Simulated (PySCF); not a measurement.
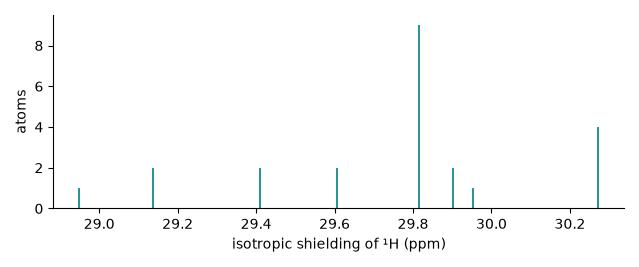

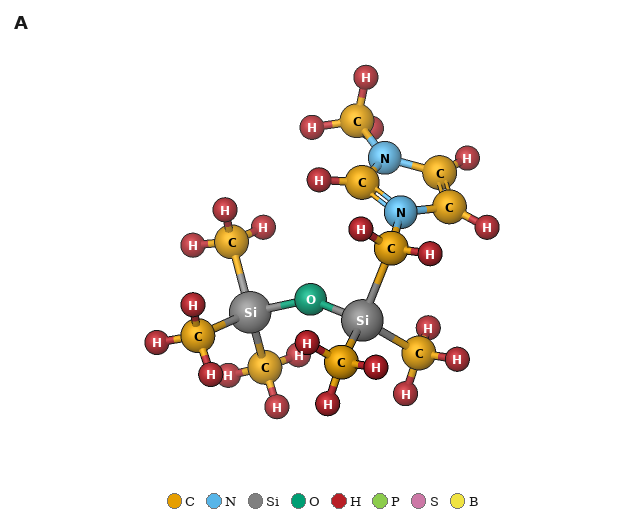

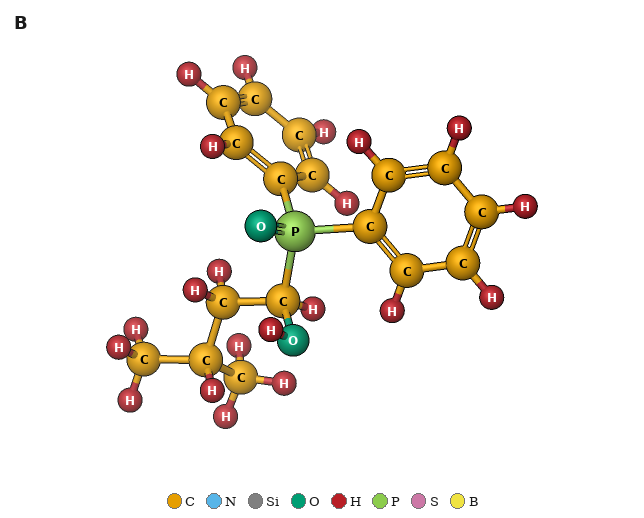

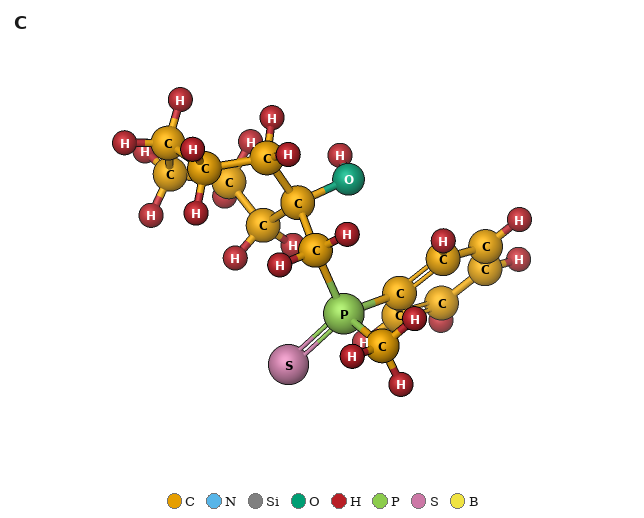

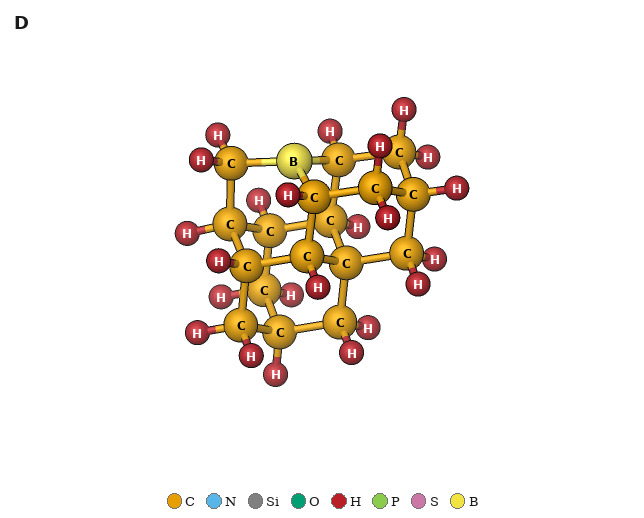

The sticks are computed shieldings of one of the molecules, for one fixed geometry (GFN2-xTB) with near-equal lines merged to their mean. Low shielding means a high chemical shift. Method: GIAO KT3/pcSseg-1 NMR shielding, non-relativistic, gas phase (PySCF 2.14.0).

Which molecule gives this pattern?

D, `C1B2[C@H]3C[C@H]4C[C@@H]2[C@H]2[C@@H]5C[C@H]6C[C@@H]([C@H]15)[C@@H]3[C@@]2(C6)C4`. Its 23 H atoms give lines at 28.95, 29.14 (2 atoms), 29.41 (2 atoms), 29.61 (2 atoms), 29.82 (9 atoms), 29.90 (2 atoms), 29.95, 30.27 (4 atoms) ppm.

The geometry is semi-empirical. Around B, P, Si such bond lengths and angles can be off by a tenth of an ångström or more and by several degrees, and values that hang on the shape move with them.

Cost: 4 timed runs behind this (KT3/pcSseg-1 NMR shielding; inputs of 38 to 41 atoms) took 36 to 72 s of wall time each, on one thread of various Arm Neoverse and Intel Xeon processors. The hosts were shared, so the times are rough.
